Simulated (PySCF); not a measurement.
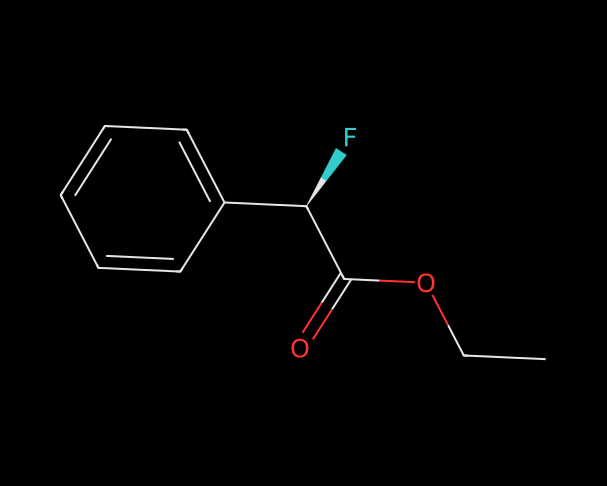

Source: calculation with PySCF.

Skeletal drawing of a molecule.

Question: Write the SMILES.

Answer: CCOC(=O)[C@H](F)c1ccccc1

Question: Give the formula, hydrogens included.

Answer: C10H11FO2.

Question: An optimisation with GFN2-xTB gave a structure of which point group?

Answer: C1.

Run time: the PBE0-D3(BJ)/def2-SVP geometry optimisation behind this needed 1.7 min of wall time on 2 threads of Arm Neoverse V2. Shared host.
